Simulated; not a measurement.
# Single-point calculation of Ta

System: Ta (4 atoms in the cell).
Method: DFT, PBEsol, all-electron LAPW, scalar-relativistic, no spin polarisation.

It belongs to a series of runs on one base structure; here: bulk in the slab's orientation, LAPW. Figures and captions count atoms from 1; the log counts them from 0 in places.

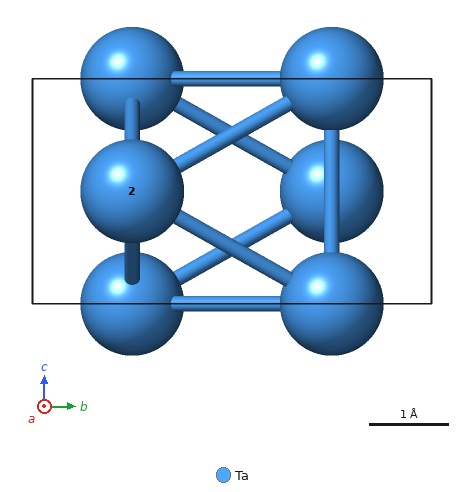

The structure (ball-and-stick view of the cell of the calculation, along the a axis; atoms are numbered from 1 in the order of the input). An atom can appear more than once, as a periodic image.

## The input
```yaml
crystal:
  lattice:
    - [0.0, 4.9676408003, 0.0]
    - [0.0, 0.0, 5.0868250988]
    - [2.8680687533, 0.0, 0.0]
  atoms:
    - { symbol: Ta, position: [0.333333333, 0.25, 0.0] }
    - { symbol: Ta, position: [0.833333333, 0.25, 0.5] }
    - { symbol: Ta, position: [0.166666667, 0.75, 0.5] }
    - { symbol: Ta, position: [0.666666667, 0.75, 0.0] }
kpoints:
  mp_grid: { grid: [8, 7, 13] }
scf:
  occupations: { method: fermi_dirac, width: 0.05 }
hamiltonian:
  xc: pbesol
  pseudopotentials: { kind: all_electron, lapw: { basis_error: 0.001 } }
output:
  forces: true
  stress: true
  eigenvalues: true
```

Run on 2 threads of Intel Xeon (Granite Rapids), 32 GiB of memory available, shared host.

Launch command:
```bash
dft run input.yaml --threads 2 --pin off --max-ram 4096MiB --backend cpu --events-out ev --progress --plain --runs-dir out
```

## Log
```
LAPW: plane waves up to 8.258 Å⁻¹, error target 1.0e-3 eV per atom; small_component_spin mean_spin; Ta in spheres of 1.434 Å, 37 of its electrons in bands, Dirac shells [] (how accurate: hamiltonian.pseudopotentials.lapw.basis_error, Limitations)
Engine: dft, x86_64-unknown-linux-gnu
Pseudopotentials: kind: all_electron
Pseudopotential: Ta, LAPW, valence charge 37, lapw/all_electron/scalar/gaussian/Ta, Koelling and Harmon's equation, gaussian nucleus
Functional definition: PBEsol
  exchange = pbesol_x
  correlation = pbesol_c
Crystal: 4 atoms, lattice volume = 72.475 Å³
Basis set: ecut = 259.8252269641133 eV, 675 PW (Γ), exchange–correlation at level 2
Bands: 89, of which v1, the nominal top of the filled ones, is band 74 counted from 1 (73 counted from 0)
Symmetry: 16 space group operations
Space group: P63/mmc (ITA 194), of the structure as read, at distance tolerance 4.2e-5 Å
k-points: 140 of 728
Non-local potential: Ta, projectors of the file, none
Initial density: superposition of atomic densities (chi_scale 0.1, normalization cell)
Initial wavefunctions: plane waves of lowest kinetic energy (no species holds an atomic orbital)
Functional: x = pbesol(κ = 0.804, μ = 0.12345679012345678), c = pbesol(β = 0.046)
iter 1 solved again at ethr=2.66e-4 eV; its pass at ethr=1.00e-1 eV (dr2=3.93e-1 eV) is discarded
SCF iter   1: F=—  HF=-1697772.973590 eV  |F-HF|=—  |Δ(HF+E_count)|=         —  Δρ=2.84e-2  dr2=3.94e-1  ethr=2.66e-4  ⟨swp⟩=2.5  Hψ=76498  notcnv=0
preconditioner: auto → Kerker (q_TF=auto, 3.073 Å⁻¹)  [metal: Δε(μ)=0.013 eV  Ē_g=23.103 eV  σ=0.050 eV  W_gap=0.06  n_scr=38 (ndim 8)  ℏωp=43.6 eV  f_vac=0.000  D(μ)=4.61/eV (n_scr^D=46)]
SCF iter   2: F=—  HF=-1697772.440958 eV  |F-HF|=—  |Δ(HF+E_count)|=   5.33e-1  Δρ=1.59e-2  dr2=1.49e-1  ethr=2.66e-4  ⟨swp⟩=2.0  Hψ=39204  notcnv=0
SCF iter   3: F=—  HF=-1697772.373711 eV  |F-HF|=—  |Δ(HF+E_count)|=   6.72e-2  Δρ=1.06e-2  dr2=7.18e-2  ethr=1.01e-4  ⟨swp⟩=2.0  Hψ=37257  notcnv=0
SCF iter   4: F=—  HF=-1697772.347773 eV  |F-HF|=—  |Δ(HF+E_count)|=         —  Δρ=5.55e-3  dr2=2.25e-2  ethr=4.85e-5  ⟨swp⟩=2.0  Hψ=37242  notcnv=0
the basis was enlarged: its passes take 1.2 MiB over the memory plan, 2 of 2 planned eigensolver slots
iter 5 solved again at ethr=8.07e-7 eV; its pass at ethr=1.52e-5 eV (dr2=1.19e-3 eV) is discarded
SCF iter   5: F=—  HF=-1697772.346157 eV  |F-HF|=—  |Δ(HF+E_count)|=   1.62e-3  Δρ=1.23e-3  dr2=1.19e-3  ethr=8.07e-7  ⟨swp⟩=2.0  Hψ=62731  notcnv=0
SCF iter   6: F=—  HF=-1697772.346227 eV  |F-HF|=—  |Δ(HF+E_count)|=   7.01e-5  Δρ=3.63e-4  dr2=9.80e-5  ethr=8.06e-7  ⟨swp⟩=2.0  Hψ=37257  notcnv=0
SCF iter   7: F=—  HF=-1697772.346220 eV  |F-HF|=—  |Δ(HF+E_count)|=   7.66e-6  Δρ=9.20e-5  dr2=8.05e-6  ethr=6.62e-8  ⟨swp⟩=2.0  Hψ=37257  notcnv=0
SCF iter   8: F=—  HF=-1697772.346218 eV  |F-HF|=—  |Δ(HF+E_count)|=   1.52e-6  Δρ=2.44e-5  dr2=4.30e-7  ethr=5.44e-9  ⟨swp⟩=2.0  Hψ=37257  notcnv=0
SCF iter   9: F=-1697772.346218 eV  HF=-1697772.346218 eV  |F-HF|=3.75e-8  |Δ(HF+E_count)|=   9.85e-8  Δρ=7.32e-6  dr2=3.16e-8  ethr=2.91e-10  ⟨swp⟩=2.0  Hψ=37257  notcnv=0
SCF 1 converged in 9 iterations: F = -1697772.346218 eV  dr2 = 3.16e-8
```

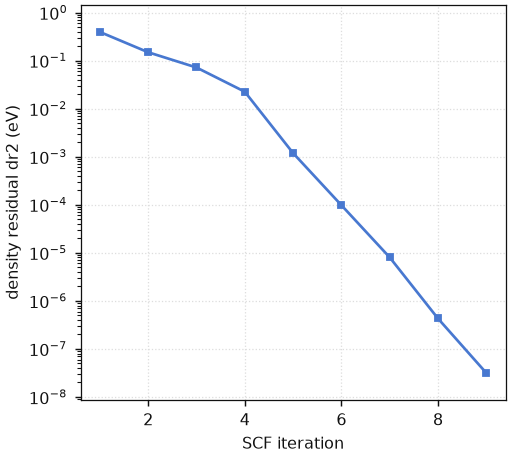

Convergence of the self-consistent field: density residual dr2 against the SCF iteration. The residual falls at every step.

```
SCF converged after 9 iterations
Free energy (F): -1697772.346218 eV
Harris-Foulkes:  -1697772.346218 eV  (|F-HF|=3.75e-8)
Internal energy: -1697772.307475 eV  (E = F + TS)
E sigma→0 (E₀):  -1697772.326846 eV
Entropy (-TS):   -0.038743 eV (-9.686 meV/atom)
Fermi energy:    24.890187 eV
--- Per-component energies (eV) ---
  E_band       = -7436.698180
  E_kinetic    = 1895011.942687
  E_xc         = -33986.303010
  E_electrostatic = -3558797.947152  (all electrons and nuclei)
  E_smearing   = -0.038743  (= −TS)
  E_closure    = 0.000000  (closes the sum)
  E_atoms      = -1697731.638024  (free atoms, spherical and without spin; not in F)
  Σ components = -1697772.346218   (vs F -1697772.346218, Δ=0.00e0)
  Basis errors (estimates in eV, not in F): energy 2.5e-4 per atom: plane waves 2.2e-4 (1.1e-4 summed), levels above the bands 4.0e-77, relativity 4.7e-8, radial functions 3.4e-5, core shells 1.2e-6; eigenvalues (radial functions only) 6.5e-7; not estimated: angular momenta, meshes, grids; target (lapw.basis_error) 1.0e-3; muffin-tin radii Ta 1.434 Å
--- Forces (eV/Å), atoms counted from 1 ---
  atom   1  Ta    -0.00000000    -0.00346903    -0.00000000
  atom   2  Ta    -0.00000000    -0.00346903    -0.00000000
  atom   3  Ta    -0.00000000     0.00346903    -0.00000000
  atom   4  Ta    -0.00000000     0.00346903    -0.00000000
  max |Σ_I F_I| component: 8.33e-17 eV/Å
--- Stress (GPa, compression-positive) ---
       -0.303244       0.000000       0.000000
        0.000000      -0.175494      -0.000000
        0.000000      -0.000000       0.115958
  P = ⅓ Tr σ = -0.1209 GPa (-1.209 kbar)
--- Band table (eV; the first three rows and the last of 140) ---
  k-point 0: bands = ["-191.2322", "-191.2322", "-191.2322", "-191.2322", "-191.2320", "-191.2320", "-191.2320", "-191.2320", "-191.2270", "-191.2270", "-191.2270", "-191.2270", "-191.2270", "-191.2270", "-191.2270", "-191.2270", "-191.2061", "-191.2061", "-191.2061", "-191.2061", "-42.5593", "-42.4874", "-42.4365", "-42.4131", "-9.6827", "-9.5864", "-9.5516", "-9.0983", "-8.8399", "-8.7983", "-8.6670", "-8.6442", "-8.5356", "-8.5350", "-8.4398", "-8.4393", "5.6621", "5.6643", "5.6650", "5.6800", "5.6805", "5.6807", "5.6848", "5.6848", "5.6876", "5.6921", "5.6921", "5.6935", "5.7005", "5.7095", "5.7136", "5.7157", "5.7159", "5.7187", "5.7201", "5.7260", "5.7273", "5.7345", "5.7352", "5.7402", "5.7404", "5.7481", "5.7569", "5.7582", "16.5913", "19.8899", "20.7515", "20.9015", "21.4110", "24.3297", "24.5084", "24.5375", "24.9473", "25.4519", "25.4805", "25.4808", "25.7147", "26.0842", "26.0844", "27.9306", "27.9311", "30.2353", "30.2356", "30.7036", "31.5933", "31.9189", "32.1888", "32.2777", "34.1431"]
  k-point 1: bands = ["-191.2322", "-191.2322", "-191.2322", "-191.2322", "-191.2320", "-191.2320", "-191.2320", "-191.2320", "-191.2270", "-191.2270", "-191.2270", "-191.2270", "-191.2270", "-191.2270", "-191.2270", "-191.2270", "-191.2061", "-191.2061", "-191.2061", "-191.2061", "-42.5543", "-42.4838", "-42.4344", "-42.4123", "-9.6625", "-9.5702", "-9.5323", "-9.0874", "-8.8812", "-8.8044", "-8.7113", "-8.6462", "-8.5863", "-8.5511", "-8.4910", "-8.4494", "5.6646", "5.6664", "5.6675", "5.6785", "5.6794", "5.6836", "5.6842", "5.6854", "5.6878", "5.6932", "5.6938", "5.6944", "5.7016", "5.7082", "5.7108", "5.7140", "5.7153", "5.7176", "5.7210", "5.7266", "5.7279", "5.7348", "5.7354", "5.7382", "5.7401", "5.7452", "5.7540", "5.7552", "16.7684", "20.0813", "20.9543", "21.1155", "21.4614", "24.3525", "24.3960", "24.5345", "24.7096", "25.3677", "25.5077", "25.5101", "25.6516", "25.9035", "26.2529", "27.6188", "27.7902", "30.3072", "30.4194", "30.6427", "30.6767", "31.0847", "32.7437", "33.4546", "34.1276"]
  k-point 2: bands = ["-191.2322", "-191.2322", "-191.2322", "-191.2322", "-191.2320", "-191.2320", "-191.2320", "-191.2320", "-191.2270", "-191.2270", "-191.2270", "-191.2270", "-191.2270", "-191.2270", "-191.2270", "-191.2270", "-191.2061", "-191.2061", "-191.2061", "-191.2061", "-42.5404", "-42.4739", "-42.4288", "-42.4107", "-9.6041", "-9.5233", "-9.4761", "-9.0560", "-8.9930", "-8.8321", "-8.8234", "-8.7230", "-8.6583", "-8.6528", "-8.5721", "-8.4831", "5.6719", "5.6723", "5.6746", "5.6774", "5.6780", "5.6829", "5.6844", "5.6869", "5.6917", "5.6959", "5.6967", "5.6979", "5.7040", "5.7041", "5.7047", "5.7094", "5.7132", "5.7149", "5.7236", "5.7282", "5.7296", "5.7321", "5.7353", "5.7357", "5.7379", "5.7386", "5.7466", "5.7474", "17.2769", "20.6168", "21.5056", "21.5965", "21.7017", "24.0854", "24.1267", "24.2204", "24.5141", "25.0215", "25.3056", "25.4517", "25.6711", "26.1764", "26.7761", "26.9036", "27.5051", "29.5853", "29.8499", "30.3977", "30.4087", "31.5934", "33.1600", "33.8398", "34.0147"]
  k-point 139: bands = ["-191.2322", "-191.2322", "-191.2322", "-191.2322", "-191.2320", "-191.2320", "-191.2320", "-191.2320", "-191.2270", "-191.2270", "-191.2270", "-191.2270", "-191.2270", "-191.2270", "-191.2270", "-191.2270", "-191.2061", "-191.2061", "-191.2061", "-191.2061", "-42.4282", "-42.4282", "-42.4228", "-42.4228", "-9.6896", "-9.6896", "-9.6581", "-9.6581", "-8.9119", "-8.9119", "-8.8457", "-8.8457", "-8.7725", "-8.7725", "-8.7340", "-8.7340", "5.6759", "5.6759", "5.6801", "5.6801", "5.6803", "5.6803", "5.6818", "5.6818", "5.6907", "5.6907", "5.6944", "5.6944", "5.7126", "5.7126", "5.7141", "5.7141", "5.7244", "5.7244", "5.7247", "5.7247", "5.7278", "5.7278", "5.7346", "5.7346", "5.7349", "5.7349", "5.7354", "5.7354", "20.3081", "20.3081", "20.6039", "20.6039", "22.4579", "22.4579", "22.5794", "22.5794", "26.0575", "26.0575", "26.7447", "26.7447", "27.1236", "27.1236", "28.0813", "28.0813", "30.4549", "30.4549", "30.8231", "30.8231", "31.6816", "31.6816", "31.8054", "31.8054", "35.5813"]
```

## Results in brief

| quantity | value |
| --- | --- |
| outcome | converged |
| space group (tolerance 0.01 Å) | P6₃/mmc (194) |
| electrons in bands (core shells apart) | 148 |
| free energy | −1697772.3462 eV |
| Fermi energy | 24.890 eV |
| pressure | −0.12 GPa |
| largest force (length of the vector) | 0.003 eV/Å |
| wall time | 67 s (CPU time 2.2 min) |
| peak memory | 1.6 GiB |

## Notes

Spin–orbit coupling is left out, which matters for Ta.
